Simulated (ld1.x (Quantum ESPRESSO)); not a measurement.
**An ultrasoft potential for Os, from input to tests**

Task: generate the file, and judge it by its errors in other configurations, its logarithmic derivatives, its ghosts and its cutoff.

Method: ld1.x (Quantum ESPRESSO) 7.5, LDA (PW92), scalar-relativistic.

### Step 1. Settings

Typed settings, in words:

```
element                 : osmium (Os, Z = 76)
type                    : ultrasoft
frozen core             : [Xe]
valence charge          : 22
reference configuration : 4f14 5d6 6s0 6p0 (charge +2)
partial waves           : 6s (bound, empty): rcut 1.60, rcutus 2.20 bohr; 6s channel at -0.55 Ry: rcut 1.60, rcutus 2.20 bohr; 6p (bound, empty): rcut 3.35, rcutus 3.55 bohr; 6p channel at 2.6 Ry: rcut 3.35, rcutus 3.55 bohr; 5d (bound): rcut 1.55, rcutus 2.00 bohr; 5d channel at -1.15 Ry: rcut 1.55, rcutus 2.00 bohr; 4f (bound): rcut 0.40, rcutus 0.45 bohr; 4f channel at -0.6 Ry: rcut 0.40, rcutus 0.45 bohr
local potential         : all-electron potential smoothed inside 3.00 bohr (lloc = -2)
core correction         : Bessel-smoothed model core inside 0.25 bohr
augmentation charge     : built from norm-conserving waves at rcut, not smoothed further
```

The nodes and maxima of the atom's own shells, from an earlier all-electron run, set the scale for the radii.

All-electron outer shells of the reference configuration (LDA (PW92), scalar-relativistic, ld1.x):

```tsv
shell	level (eV)	outermost node (bohr)	outermost maximum (bohr)
5s	-109.10	0.51	0.91
4f	-69.57	–	0.40
5p	-68.33	0.55	1.03
5d	-23.23	0.60	1.34
6s	-21.17	1.20	2.33
6p	-13.93	1.41	2.88
```

### Step 2. Generation

Contents of Os.in:

```
 &input
   title='Os', zed=76., rel=1, dft='PW', iswitch=3,
   config='[Xe] 4f14 5d6 6s0 6p0',
   nld=4, rlderiv=3.85, eminld=-7.0, emaxld=5.0, deld=0.02
 /
 &inputp
   pseudotype=3, tm=.true., lloc=-2, rcloc=3.00,
   nlcc=.true., new_core_ps=.true., rcore=0.25,
   file_pseudopw='Os.UPF', file_wfcaegen='ae.wfc', file_wfcncgen='nc.wfc', file_beta='beta', file_chi='chi', file_wfcusgen='us.wfc'
 /
8
6S  1  0   0.00   0.00  1.60  2.20  0.0
6S  1  0   0.00  -0.55  1.60  2.20  0.0
6P  2  1   0.00   0.00  3.35  3.55  0.0
6P  2  1   0.00   2.60  3.35  3.55  0.0
5D  3  2   6.00   0.00  1.55  2.00  0.0
5D  3  2   0.00  -1.15  1.55  2.00  0.0
4F  4  3  14.00   0.00  0.40  0.45  0.0
4F  4  3   0.00  -0.60  0.40  0.45  0.0
 &test
   configts(1)='4f14 5d6 6s0 6p0'
 /
```

On the command line:

```sh
$ ld1.x < Os.in > Os.out
```

The output, Os.out (without the banner and most projector matrices):

```text
     Program LD1 v.7.5
     --------------------------- All-electron run ----------------------------

     Os
     scalar relativistic calculation

     atomic number is 76.00
     dft =PW   lsd =0 sic =0 latt =0  beta=0.20 tr2=1.0E-14
     Exchange-correlation= PW
                           (   1   4   0   0   0   0   0)
     mesh =1275 r(mesh) =  98.91557 a.u. xmin = -7.00 dx = 0.01250
     1 Ry =  13.60569312 eV, c = 137.03599908

     n l     nl                  e(Ry)          e(Ha)          e(eV)
     1 0     1S 1( 2.00)     -5426.9355     -2713.4678    -73837.2193
     2 0     2S 1( 2.00)      -946.2882      -473.1441    -12874.9072
     2 1     2P 1( 6.00)      -824.4097      -412.2049    -11216.6660
     3 0     3S 1( 2.00)      -221.1570      -110.5785     -3008.9938
     3 1     3P 1( 6.00)      -185.3788       -92.6894     -2522.2074
     4 0     4S 1( 2.00)       -47.6241       -23.8120      -647.9583
     4 1     4P 1( 6.00)       -35.8854       -17.9427      -488.2456
     3 2     3D 1(10.00)      -145.3561       -72.6780     -1977.6704
     5 0     5S 1( 2.00)        -8.0190        -4.0095      -109.1038
     5 1     5P 1( 6.00)        -5.0225        -2.5112       -68.3343
     4 2     4D 1(10.00)       -21.3144       -10.6572      -289.9969
     4 3     4F 1(14.00)        -5.1131        -2.5565       -69.5668
     5 2     5D 1( 6.00)        -1.7072        -0.8536       -23.2283
     6 0     6S 1( 0.00)        -1.5562        -0.7781       -21.1729
     6 1     6P 1( 0.00)        -1.0242        -0.5121       -13.9353

     final scf error:  3.5E-15 reached in  36 iterations

     Etot =  -34486.036814 Ry,  -17243.018407 Ha, -469206.433923 eV

     Ekin =   38222.775505 Ry,   19111.387752 Ha,  520047.353828 eV
     Encl =  -85401.076746 Ry,  -42700.538373 Ha,-1161940.842575 eV
     Eh   =   13348.029851 Ry,    6674.014926 Ha,  181609.197953 eV
     Exc  =    -655.765425 Ry,    -327.882712 Ha,   -8922.143129 eV

     normalization and overlap integrals

     s(1S/1S) =  1.000000  <r> =   0.0177  <r2> =    0.0004  r(max) =   0.0110
     s(2S/2S) =  1.000000  <r> =   0.0749  <r2> =    0.0066  r(max) =   0.0636
     s(2P/2P) =  1.000000  <r> =   0.0673  <r2> =    0.0055  r(max) =   0.0520
     s(3S/3S) =  1.000000  <r> =   0.1940  <r2> =    0.0431  r(max) =   0.1794
     s(3P/3P) =  1.000000  <r> =   0.1947  <r2> =    0.0439  r(max) =   0.1772
     s(4S/4S) =  1.000000  <r> =   0.4320  <r2> =    0.2107  r(max) =   0.4042
     s(4P/4P) =  1.000000  <r> =   0.4597  <r2> =    0.2404  r(max) =   0.4250
     s(3D/3D) =  1.000000  <r> =   0.1763  <r2> =    0.0364  r(max) =   0.1450
     s(5S/5S) =  1.000000  <r> =   1.0051  <r2> =    1.1346  r(max) =   0.9110
     s(5P/5P) =  1.000000  <r> =   1.1677  <r2> =    1.5441  r(max) =   1.0323
     s(4D/4D) =  1.000000  <r> =   0.4892  <r2> =    0.2771  r(max) =   0.4357
     s(4F/4F) =  1.000000  <r> =   0.5565  <r2> =    0.3822  r(max) =   0.4042
     s(5D/5D) =  1.000000  <r> =   1.6986  <r2> =    3.3809  r(max) =   1.3421
     s(6S/6S) =  1.000000  <r> =   2.6058  <r2> =    7.6018  r(max) =   2.3263
     s(6P/6P) =  1.000000  <r> =   3.2621  <r2> =   11.9409  r(max) =   2.8771

     ------------------------ End of All-electron run ------------------------

     --------------------- Generating US pseudopotential ---------------------

      Generating local potential from pseudized AE potential:
      Matching radius rcloc =   3.0000
      Enforcing V''(0)=0 (lloc=-2)

      Local pseudo, rcloc= 2.987 Estimated cut-off energy=     3.36 Ry

      Computing core charge for nlcc:

       r > 0.25 : true rho core
      Core charge pseudized with two Bessel functions
      Integrated core pseudo-charge :  47.81

      Wfc   6S  rcut= 1.599  Using Troullier-Martins method
      Wfc-us  6S rcutus= 2.213  Estimated cut-off energy=     8.85 Ry

      Wfc   6S  rcut= 1.599  Using Troullier-Martins method
      Wfc-us  6S rcutus= 2.213  Estimated cut-off energy=    10.20 Ry

      Wfc   6P  rcut= 3.385  Using Troullier-Martins method
      Wfc-us  6P rcutus= 3.558  Estimated cut-off energy=     6.25 Ry

      Wfc   6P  rcut= 3.385  Using Troullier-Martins method
      Wfc-us  6P rcutus= 3.558  Estimated cut-off energy=     6.95 Ry

      Wfc   5D  rcut= 1.559  Using Troullier-Martins method
      Wfc-us  5D rcutus= 2.002  Estimated cut-off energy=    28.97 Ry

      Wfc   5D  rcut= 1.559  Using Troullier-Martins method
      Wfc-us  5D rcutus= 2.002  Estimated cut-off energy=    31.61 Ry

      Wfc   4F  rcut= 0.404  Using Troullier-Martins method
      Wfc-us  4F rcutus= 0.447  Estimated cut-off energy=   767.43 Ry

      Wfc   4F  rcut= 0.404  Using Troullier-Martins method
      Wfc-us  4F rcutus= 0.447  Estimated cut-off energy=   778.74 Ry

     ------------------- End of pseudopotential generation -------------------

     [... the all-electron block is printed once more ...]


     Computing logarithmic derivative in   3.85949
     Computing logarithmic derivative in   3.85949
     Computing the partial wave expansion
     R is outside the sphere for l=    0 j= 0.00
     R is outside the sphere for l=    0 j= 0.00
     R is outside the sphere for l=    1 j= 0.00
     R is outside the sphere for l=    1 j= 0.00
     R is outside the sphere for l=    2 j= 0.00
     R is outside the sphere for l=    2 j= 0.00
     R is outside the sphere for l=    3 j= 0.00
     R is outside the sphere for l=    3 j= 0.00

     ---------------------- Testing the pseudopotential ----------------------

     Os
     scalar relativistic calculation

     atomic number is 76.00   valence charge is 22.00
     dft =PW   lsd =0 sic =0 latt =0  beta=0.20 tr2=1.0E-14
     mesh =1275 r(mesh) =  98.91557 xmin = -7.00 dx = 0.01250

     n l     nl             e AE (Ry)        e PS (Ry)    De AE-PS (Ry)
     4 3     4F   1(14.00)       -5.11307       -5.11307       -0.00000
     3 2     5D   1( 6.00)       -1.70725       -1.70725        0.00000
     1 0     6S   1( 0.00)       -1.55618       -1.55618        0.00000
     2 1     6P   1( 0.00)       -1.02423       -1.02423        0.00000

     eps = 3.3E-15  iter =  3

     Etot =  -34486.036814 Ry,  -17243.018407 Ha, -469206.433923 eV
     Etotps =  -863.720330 Ry,    -431.860165 Ha,  -11751.513748 eV

     Ekin =     977.980673 Ry,     488.990337 Ha,   13306.104917 eV
     Encl =    -885.909123 Ry,    -442.954562 Ha,  -12053.407669 eV
     Ehrt =     455.673651 Ry,     227.836826 Ha,    6199.755864 eV
     Ecxc =    -415.244557 Ry,    -207.622278 Ha,   -5649.690009 eV
     (Ecc =    -331.622416 Ry,    -165.811208 Ha,   -4511.952829 eV)
     Epseu=    -996.220974 Ry,    -498.110487 Ha,  -13554.276852 eV

     ---------------------- End of pseudopotential test ----------------------
```

Wall time 7.2 s (1 thread of Neoverse-V1, shared host). This counts the later configuration tests of the new file too.

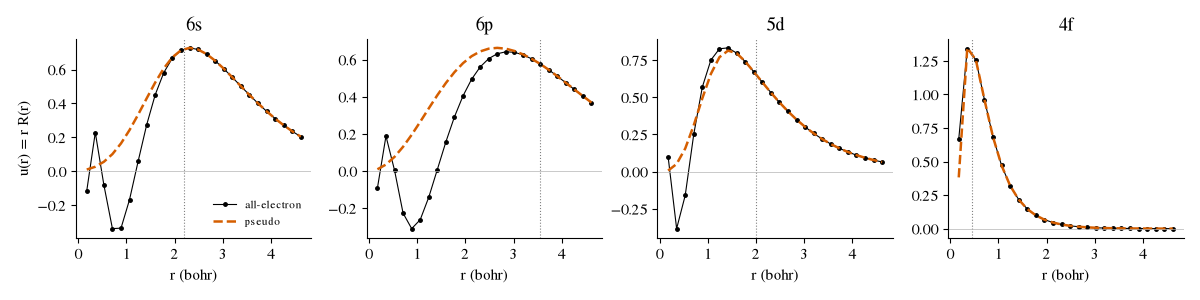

All-electron and pseudo partial waves (6s, 6p, 5d, 4f), with the matching radii dotted. The curves join 26 sampled radii, too few to resolve the innermost nodes.

(Continued in part 2 of 2.)
